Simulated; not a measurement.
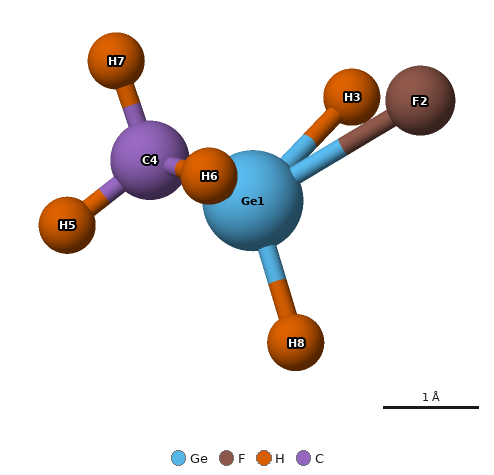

Fig. 1: The structure as given in the input (ball-and-stick view, seen at a tilt; atoms are numbered from 1 in the order of the input). Sticks mark near contacts.

## Run report: CH5FGe, molecular dynamics (part 1 of 3)

The run: molecular dynamics of CH5FGe. Method and program: RKS PBE-D4/def2-SVP.

It belongs to a series of runs on one base structure; here: dynamics from the highest image of the converged band. Figures and captions count atoms from 1; the log counts them from 0 in places.

Output:
```
Engine: dft, aarch64-unknown-linux-gnu
Functional definition: PBE
  parameter kappa = 0.804
  parameter beta = 0.06672455060314922
  exchange = pbe_x(kappa = kappa, mu = beta*pi^2/3)
  correlation = pbe_c(beta = beta)
947 factors; their error is unknown
mean field evaluation 1: about -60321.0306 eV, gradient 6.2e1 eV
mean field evaluation 2: about -60290.4834 eV, gradient 1.3e2 eV
mean field evaluation 4: about -60328.9852 eV, gradient 1.1e1 eV
mean field evaluation 8: about -60329.2960 eV, gradient 2.4e-1 eV
mean field evaluation 16: about -60329.2410 eV, gradient 6.4e-5 eV
mean field -60329.24102916 eV, -2217.0587151933 hartree, gradient 6.4e-5 eV, S^2 0.000000; 0 other end points of the search recorded, 0 dependent functions left out
the calculation of the forces begins
reference -60329.24106074 eV, -2217.0587163540 hartree; 26, 26 occupied and 59, 59 virtual orbitals, 947 factors
md step     0: t =     0.00 fs  T =   300.0 K  F+E_penalty+E_count = -60329.34905875 eV  E_kin = 0.232668 eV  conserved = -60329.11639075 eV  (25 SCF iters)
these checks for a lower state are left out or cut short: starts, cluster_reference, orbital_swaps, neighbouring_geometries, increment
947 factors; their error is unknown
mean field -60329.23324622 eV, -2217.0584291757 hartree, gradient 9.9e-6 eV, S^2 0.000000; 0 other end points of the search recorded, 0 dependent functions left out
the calculation of the forces begins
reference -60329.23327783 eV, -2217.0584303372 hartree; 26, 26 occupied and 59, 59 virtual orbitals, 947 factors
md step     1: t =     0.50 fs  T =   290.1 K  F+E_penalty+E_count = -60329.34129234 eV  E_kin = 0.225012 eV  conserved = -60329.11628015 eV  (30 SCF iters)
[... from here on the SCF iterations and repeated set-up lines of each step are left out, up to the last step ...]
md step     2: t =     1.00 fs  T =   263.4 K  F+E_penalty+E_count = -60329.32015150 eV  E_kin = 0.204267 eV  conserved = -60329.11588410 eV  (30 SCF iters)
md step     3: t =     1.50 fs  T =   227.8 K  F+E_penalty+E_count = -60329.29198405 eV  E_kin = 0.176663 eV  conserved = -60329.11532100 eV  (30 SCF iters)
md step     4: t =     2.00 fs  T =   194.5 K  F+E_penalty+E_count = -60329.26563939 eV  E_kin = 0.150835 eV  conserved = -60329.11480468 eV  (30 SCF iters)
md step     5: t =     2.50 fs  T =   173.6 K  F+E_penalty+E_count = -60329.24915652 eV  E_kin = 0.134602 eV  conserved = -60329.11455491 eV  (30 SCF iters)
md step     6: t =     3.00 fs  T =   169.9 K  F+E_penalty+E_count = -60329.24643805 eV  E_kin = 0.131767 eV  conserved = -60329.11467070 eV  (30 SCF iters)
md step     7: t =     3.50 fs  T =   181.4 K  F+E_penalty+E_count = -60329.25575762 eV  E_kin = 0.140689 eV  conserved = -60329.11506893 eV  (30 SCF iters)
md step     8: t =     4.00 fs  T =   200.4 K  F+E_penalty+E_count = -60329.27096433 eV  E_kin = 0.155413 eV  conserved = -60329.11555140 eV  (30 SCF iters)
md step     9: t =     4.50 fs  T =   217.3 K  F+E_penalty+E_count = -60329.28446695 eV  E_kin = 0.168540 eV  conserved = -60329.11592646 eV  (30 SCF iters)
md step    10: t =     5.00 fs  T =   224.5 K  F+E_penalty+E_count = -60329.29020607 eV  E_kin = 0.174115 eV  conserved = -60329.11609113 eV  (30 SCF iters)
md step    11: t =     5.50 fs  T =   218.3 K  F+E_penalty+E_count = -60329.28537114 eV  E_kin = 0.169340 eV  conserved = -60329.11603069 eV  (30 SCF iters)
md step    12: t =     6.00 fs  T =   199.8 K  F+E_penalty+E_count = -60329.27074236 eV  E_kin = 0.154958 eV  conserved = -60329.11578443 eV  (30 SCF iters)
md step    13: t =     6.50 fs  T =   173.7 K  F+E_penalty+E_count = -60329.25012126 eV  E_kin = 0.134702 eV  conserved = -60329.11541935 eV  (30 SCF iters)
md step    14: t =     7.00 fs  T =   147.3 K  F+E_penalty+E_count = -60329.22924985 eV  E_kin = 0.114226 eV  conserved = -60329.11502416 eV  (30 SCF iters)
md step    15: t =     7.50 fs  T =   128.5 K  F+E_penalty+E_count = -60329.21435430 eV  E_kin = 0.099648 eV  conserved = -60329.11470583 eV  (30 SCF iters)
md step    16: t =     8.00 fs  T =   123.6 K  F+E_penalty+E_count = -60329.21042242 eV  E_kin = 0.095854 eV  conserved = -60329.11456850 eV  (27 SCF iters)
md step    17: t =     8.50 fs  T =   135.3 K  F+E_penalty+E_count = -60329.21957969 eV  E_kin = 0.104907 eV  conserved = -60329.11467260 eV  (29 SCF iters)
md step    18: t =     9.00 fs  T =   161.4 K  F+E_penalty+E_count = -60329.24017325 eV  E_kin = 0.125172 eV  conserved = -60329.11500157 eV  (29 SCF iters)
md step    19: t =     9.50 fs  T =   195.5 K  F+E_penalty+E_count = -60329.26704993 eV  E_kin = 0.151588 eV  conserved = -60329.11546240 eV  (29 SCF iters)
md step    20: t =    10.00 fs  T =   228.4 K  F+E_penalty+E_count = -60329.29302489 eV  E_kin = 0.177108 eV  conserved = -60329.11591737 eV  (29 SCF iters)
md step    21: t =    10.50 fs  T =   251.2 K  F+E_penalty+E_count = -60329.31105418 eV  E_kin = 0.194828 eV  conserved = -60329.11622660 eV  (29 SCF iters)
md step    22: t =    11.00 fs  T =   258.1 K  F+E_penalty+E_count = -60329.31645281 eV  E_kin = 0.200171 eV  conserved = -60329.11628182 eV  (29 SCF iters)
md step    23: t =    11.50 fs  T =   248.3 K  F+E_penalty+E_count = -60329.30858774 eV  E_kin = 0.192551 eV  conserved = -60329.11603645 eV  (29 SCF iters)
md step    24: t =    12.00 fs  T =   226.9 K  F+E_penalty+E_count = -60329.29153089 eV  E_kin = 0.175988 eV  conserved = -60329.11554290 eV  (29 SCF iters)
md step    25: t =    12.50 fs  T =   204.0 K  F+E_penalty+E_count = -60329.27314557 eV  E_kin = 0.158176 eV  conserved = -60329.11496936 eV  (29 SCF iters)
md step    26: t =    13.00 fs  T =   190.7 K  F+E_penalty+E_count = -60329.26242327 eV  E_kin = 0.147870 eV  conserved = -60329.11455300 eV  (30 SCF iters)
md step    27: t =    13.50 fs  T =   195.2 K  F+E_penalty+E_count = -60329.26584408 eV  E_kin = 0.151363 eV  conserved = -60329.11448127 eV  (29 SCF iters)
md step    28: t =    14.00 fs  T =   218.9 K  F+E_penalty+E_count = -60329.28454918 eV  E_kin = 0.169774 eV  conserved = -60329.11477507 eV  (28 SCF iters)
md step    29: t =    14.50 fs  T =   256.2 K  F+E_penalty+E_count = -60329.31400799 eV  E_kin = 0.198726 eV  conserved = -60329.11528187 eV  (29 SCF iters)
md step    30: t =    15.00 fs  T =   297.2 K  F+E_penalty+E_count = -60329.34629240 eV  E_kin = 0.230511 eV  conserved = -60329.11578182 eV  (28 SCF iters)
md step    31: t =    15.50 fs  T =   331.8 K  F+E_penalty+E_count = -60329.37343102 eV  E_kin = 0.257323 eV  conserved = -60329.11610757 eV  (28 SCF iters)
md step    32: t =    16.00 fs  T =   353.1 K  F+E_penalty+E_count = -60329.39006789 eV  E_kin = 0.273877 eV  conserved = -60329.11619134 eV  (28 SCF iters)
md step    33: t =    16.50 fs  T =   359.2 K  F+E_penalty+E_count = -60329.39464552 eV  E_kin = 0.278601 eV  conserved = -60329.11604453 eV  (28 SCF iters)
md step    34: t =    17.00 fs  T =   352.8 K  F+E_penalty+E_count = -60329.38932755 eV  E_kin = 0.273606 eV  conserved = -60329.11572150 eV  (29 SCF iters)
md step    35: t =    17.50 fs  T =   340.2 K  F+E_penalty+E_count = -60329.37915483 eV  E_kin = 0.263851 eV  conserved = -60329.11530413 eV  (27 SCF iters)
md step    36: t =    18.00 fs  T =   329.8 K  F+E_penalty+E_count = -60329.37070112 eV  E_kin = 0.255801 eV  conserved = -60329.11489978 eV  (29 SCF iters)
md step    37: t =    18.50 fs  T =   329.7 K  F+E_penalty+E_count = -60329.37032940 eV  E_kin = 0.255702 eV  conserved = -60329.11462759 eV  (28 SCF iters)
md step    38: t =    19.00 fs  T =   345.2 K  F+E_penalty+E_count = -60329.38231060 eV  E_kin = 0.267731 eV  conserved = -60329.11457976 eV  (28 SCF iters)
md step    39: t =    19.50 fs  T =   377.3 K  F+E_penalty+E_count = -60329.40738443 eV  E_kin = 0.292603 eV  conserved = -60329.11478191 eV  (28 SCF iters)
md step    40: t =    20.00 fs  T =   421.9 K  F+E_penalty+E_count = -60329.44237828 eV  E_kin = 0.327203 eV  conserved = -60329.11517565 eV  (29 SCF iters)
md step    41: t =    20.50 fs  T =   471.2 K  F+E_penalty+E_count = -60329.48112059 eV  E_kin = 0.365479 eV  conserved = -60329.11564183 eV  (29 SCF iters, 3 dispersion substeps)
md step    42: t =    21.00 fs  T =   516.1 K  F+E_penalty+E_count = -60329.51630065 eV  E_kin = 0.400255 eV  conserved = -60329.11604520 eV  (29 SCF iters, 3 dispersion substeps)
md step    43: t =    21.50 fs  T =   548.4 K  F+E_penalty+E_count = -60329.54161165 eV  E_kin = 0.425341 eV  conserved = -60329.11627052 eV  (29 SCF iters, 3 dispersion substeps)
md step    44: t =    22.00 fs  T =   563.9 K  F+E_penalty+E_count = -60329.55358379 eV  E_kin = 0.437338 eV  conserved = -60329.11624565 eV  (28 SCF iters, 3 dispersion substeps)
md step    45: t =    22.50 fs  T =   563.1 K  F+E_penalty+E_count = -60329.55271492 eV  E_kin = 0.436755 eV  conserved = -60329.11596002 eV  (28 SCF iters, 3 dispersion substeps)
md step    46: t =    23.00 fs  T =   552.0 K  F+E_penalty+E_count = -60329.54357619 eV  E_kin = 0.428089 eV  conserved = -60329.11548765 eV  (27 SCF iters, 3 dispersion substeps)
md step    47: t =    23.50 fs  T =   539.7 K  F+E_penalty+E_count = -60329.53357488 eV  E_kin = 0.418581 eV  conserved = -60329.11499371 eV  (28 SCF iters, 3 dispersion substeps)
md step    48: t =    24.00 fs  T =   536.0 K  F+E_penalty+E_count = -60329.53037247 eV  E_kin = 0.415690 eV  conserved = -60329.11468207 eV  (28 SCF iters, 3 dispersion substeps)
md step    49: t =    24.50 fs  T =   546.8 K  F+E_penalty+E_count = -60329.53876932 eV  E_kin = 0.424075 eV  conserved = -60329.11469453 eV  (28 SCF iters, 3 dispersion substeps)
md step    50: t =    25.00 fs  T =   571.9 K  F+E_penalty+E_count = -60329.55857175 eV  E_kin = 0.443547 eV  conserved = -60329.11502471 eV  (27 SCF iters, 3 dispersion substeps)
md step    51: t =    25.50 fs  T =   604.9 K  F+E_penalty+E_count = -60329.58469405 eV  E_kin = 0.469173 eV  conserved = -60329.11552063 eV  (28 SCF iters, 3 dispersion substeps)
md step    52: t =    26.00 fs  T =   636.3 K  F+E_penalty+E_count = -60329.60942967 eV  E_kin = 0.493450 eV  conserved = -60329.11597952 eV  (28 SCF iters, 3 dispersion substeps)
md step    53: t =    26.50 fs  T =   656.7 K  F+E_penalty+E_count = -60329.62554814 eV  E_kin = 0.509302 eV  conserved = -60329.11624630 eV  (28 SCF iters, 3 dispersion substeps)
md step    54: t =    27.00 fs  T =   660.8 K  F+E_penalty+E_count = -60329.62873685 eV  E_kin = 0.512478 eV  conserved = -60329.11625839 eV  (27 SCF iters, 3 dispersion substeps)
md step    55: t =    27.50 fs  T =   648.1 K  F+E_penalty+E_count = -60329.61865846 eV  E_kin = 0.502621 eV  conserved = -60329.11603737 eV  (27 SCF iters, 3 dispersion substeps)
md step    56: t =    28.00 fs  T =   622.8 K  F+E_penalty+E_count = -60329.59867618 eV  E_kin = 0.483014 eV  conserved = -60329.11566191 eV  (27 SCF iters, 3 dispersion substeps)
md step    57: t =    28.50 fs  T =   592.3 K  F+E_penalty+E_count = -60329.57463011 eV  E_kin = 0.459387 eV  conserved = -60329.11524327 eV  (28 SCF iters, 3 dispersion substeps)
md step    58: t =    29.00 fs  T =   565.0 K  F+E_penalty+E_count = -60329.55307734 eV  E_kin = 0.438179 eV  conserved = -60329.11489811 eV  (27 SCF iters, 3 dispersion substeps)
md step    59: t =    29.50 fs  T =   547.6 K  F+E_penalty+E_count = -60329.53943843 eV  E_kin = 0.424719 eV  conserved = -60329.11471925 eV  (27 SCF iters, 3 dispersion substeps)
md step    60: t =    30.00 fs  T =   543.8 K  F+E_penalty+E_count = -60329.53653376 eV  E_kin = 0.421786 eV  conserved = -60329.11474739 eV  (27 SCF iters, 3 dispersion substeps)
md step    61: t =    30.50 fs  T =   553.1 K  F+E_penalty+E_count = -60329.54393903 eV  E_kin = 0.428979 eV  conserved = -60329.11496047 eV  (28 SCF iters, 3 dispersion substeps)
md step    62: t =    31.00 fs  T =   571.2 K  F+E_penalty+E_count = -60329.55832193 eV  E_kin = 0.443035 eV  conserved = -60329.11528738 eV  (27 SCF iters, 3 dispersion substeps)
md step    63: t =    31.50 fs  T =   591.7 K  F+E_penalty+E_count = -60329.57455375 eV  E_kin = 0.458916 eV  conserved = -60329.11563737 eV  (27 SCF iters, 3 dispersion substeps)
md step    64: t =    32.00 fs  T =   607.6 K  F+E_penalty+E_count = -60329.58714630 eV  E_kin = 0.471219 eV  conserved = -60329.11592752 eV  (27 SCF iters, 3 dispersion substeps)
md step    65: t =    32.50 fs  T =   613.1 K  F+E_penalty+E_count = -60329.59159615 eV  E_kin = 0.475503 eV  conserved = -60329.11609287 eV  (27 SCF iters, 3 dispersion substeps)
md step    66: t =    33.00 fs  T =   605.2 K  F+E_penalty+E_count = -60329.58544624 eV  E_kin = 0.469360 eV  conserved = -60329.11608625 eV  (27 SCF iters, 3 dispersion substeps)
md step    67: t =    33.50 fs  T =   584.3 K  F+E_penalty+E_count = -60329.56902738 eV  E_kin = 0.453142 eV  conserved = -60329.11588514 eV  (28 SCF iters, 3 dispersion substeps)
md step    68: t =    34.00 fs  T =   554.7 K  F+E_penalty+E_count = -60329.54574680 eV  E_kin = 0.430231 eV  conserved = -60329.11551619 eV  (28 SCF iters, 3 dispersion substeps)
md step    69: t =    34.50 fs  T =   524.1 K  F+E_penalty+E_count = -60329.52156354 eV  E_kin = 0.406481 eV  conserved = -60329.11508233 eV  (28 SCF iters, 3 dispersion substeps)
md step    70: t =    35.00 fs  T =   501.0 K  F+E_penalty+E_count = -60329.50331663 eV  E_kin = 0.388568 eV  conserved = -60329.11474906 eV  (27 SCF iters, 3 dispersion substeps)
md step    71: t =    35.50 fs  T =   491.9 K  F+E_penalty+E_count = -60329.49618192 eV  E_kin = 0.381515 eV  conserved = -60329.11466705 eV  (27 SCF iters, 3 dispersion substeps)
md step    72: t =    36.00 fs  T =   498.4 K  F+E_penalty+E_count = -60329.50141054 eV  E_kin = 0.386532 eV  conserved = -60329.11487847 eV  (27 SCF iters, 3 dispersion substeps)
md step    73: t =    36.50 fs  T =   516.3 K  F+E_penalty+E_count = -60329.51570508 eV  E_kin = 0.400416 eV  conserved = -60329.11528874 eV  (28 SCF iters, 3 dispersion substeps)
md step    74: t =    37.00 fs  T =   537.5 K  F+E_penalty+E_count = -60329.53262857 eV  E_kin = 0.416896 eV  conserved = -60329.11573227 eV  (27 SCF iters, 3 dispersion substeps)
md step    75: t =    37.50 fs  T =   553.2 K  F+E_penalty+E_count = -60329.54512051 eV  E_kin = 0.429057 eV  conserved = -60329.11606323 eV  (27 SCF iters, 3 dispersion substeps)
md step    76: t =    38.00 fs  T =   556.5 K  F+E_penalty+E_count = -60329.54779741 eV  E_kin = 0.431599 eV  conserved = -60329.11619866 eV  (27 SCF iters, 3 dispersion substeps)
md step    77: t =    38.50 fs  T =   544.4 K  F+E_penalty+E_count = -60329.53833814 eV  E_kin = 0.422224 eV  conserved = -60329.11611369 eV  (27 SCF iters, 3 dispersion substeps)
md step    78: t =    39.00 fs  T =   518.5 K  F+E_penalty+E_count = -60329.51794017 eV  E_kin = 0.402109 eV  conserved = -60329.11583077 eV  (27 SCF iters, 3 dispersion substeps)
md step    79: t =    39.50 fs  T =   484.2 K  F+E_penalty+E_count = -60329.49097427 eV  E_kin = 0.375554 eV  conserved = -60329.11542056 eV  (27 SCF iters, 3 dispersion substeps)
md step    80: t =    40.00 fs  T =   449.8 K  F+E_penalty+E_count = -60329.46384464 eV  E_kin = 0.348846 eV  conserved = -60329.11499842 eV  (28 SCF iters, 3 dispersion substeps)
md step    81: t =    40.50 fs  T =   423.5 K  F+E_penalty+E_count = -60329.44316078 eV  E_kin = 0.328467 eV  conserved = -60329.11469400 eV  (28 SCF iters, 3 dispersion substeps)
md step    82: t =    41.00 fs  T =   411.4 K  F+E_penalty+E_count = -60329.43370597 eV  E_kin = 0.319104 eV  conserved = -60329.11460190 eV  (28 SCF iters, 3 dispersion substeps)
md step    83: t =    41.50 fs  T =   415.5 K  F+E_penalty+E_count = -60329.43695380 eV  E_kin = 0.322211 eV  conserved = -60329.11474323 eV  (29 SCF iters, 3 dispersion substeps)
md step    84: t =    42.00 fs  T =   432.8 K  F+E_penalty+E_count = -60329.45071221 eV  E_kin = 0.335648 eV  conserved = -60329.11506442 eV  (28 SCF iters, 3 dispersion substeps)
md step    85: t =    42.50 fs  T =   457.0 K  F+E_penalty+E_count = -60329.46993262 eV  E_kin = 0.354465 eV  conserved = -60329.11546743 eV  (28 SCF iters, 3 dispersion substeps)
md step    86: t =    43.00 fs  T =   480.2 K  F+E_penalty+E_count = -60329.48824375 eV  E_kin = 0.372398 eV  conserved = -60329.11584585 eV  (28 SCF iters, 3 dispersion substeps)
md step    87: t =    43.50 fs  T =   494.6 K  F+E_penalty+E_count = -60329.49966875 eV  E_kin = 0.383565 eV  conserved = -60329.11610391 eV  (27 SCF iters, 3 dispersion substeps)
md step    88: t =    44.00 fs  T =   495.2 K  F+E_penalty+E_count = -60329.50019003 eV  E_kin = 0.384026 eV  conserved = -60329.11616447 eV  (27 SCF iters, 3 dispersion substeps)
md step    89: t =    44.50 fs  T =   480.9 K  F+E_penalty+E_count = -60329.48898341 eV  E_kin = 0.373000 eV  conserved = -60329.11598358 eV  (27 SCF iters, 3 dispersion substeps)
md step    90: t =    45.00 fs  T =   455.8 K  F+E_penalty+E_count = -60329.46905292 eV  E_kin = 0.353470 eV  conserved = -60329.11558290 eV  (27 SCF iters, 3 dispersion substeps)
md step    91: t =    45.50 fs  T =   427.7 K  F+E_penalty+E_count = -60329.44678773 eV  E_kin = 0.331708 eV  conserved = -60329.11507993 eV  (27 SCF iters, 3 dispersion substeps)
md step    92: t =    46.00 fs  T =   406.6 K  F+E_penalty+E_count = -60329.43005287 eV  E_kin = 0.315379 eV  conserved = -60329.11467337 eV  (27 SCF iters, 3 dispersion substeps)
md step    93: t =    46.50 fs  T =   400.4 K  F+E_penalty+E_count = -60329.42511977 eV  E_kin = 0.310563 eV  conserved = -60329.11455690 eV  (28 SCF iters, 3 dispersion substeps)
md step    94: t =    47.00 fs  T =   411.3 K  F+E_penalty+E_count = -60329.43375655 eV  E_kin = 0.318954 eV  conserved = -60329.11480224 eV  (28 SCF iters, 3 dispersion substeps)
md step    95: t =    47.50 fs  T =   434.4 K  F+E_penalty+E_count = -60329.45218621 eV  E_kin = 0.336882 eV  conserved = -60329.11530387 eV  (27 SCF iters, 3 dispersion substeps)
```

Timing: a run of the PBE-D4/def2-SVP dynamics calculation behind this (8 atoms in its input) took 3 min of wall time on 2 threads of Arm Neoverse V2, with a peak memory of 0.12 GiB. The command was `dft run input.yaml --threads 2 --pin off --max-ram 3072MiB --backend cpu --events-out ev --progress --plain --runs-dir out`. The host was shared, and the program was a development build.
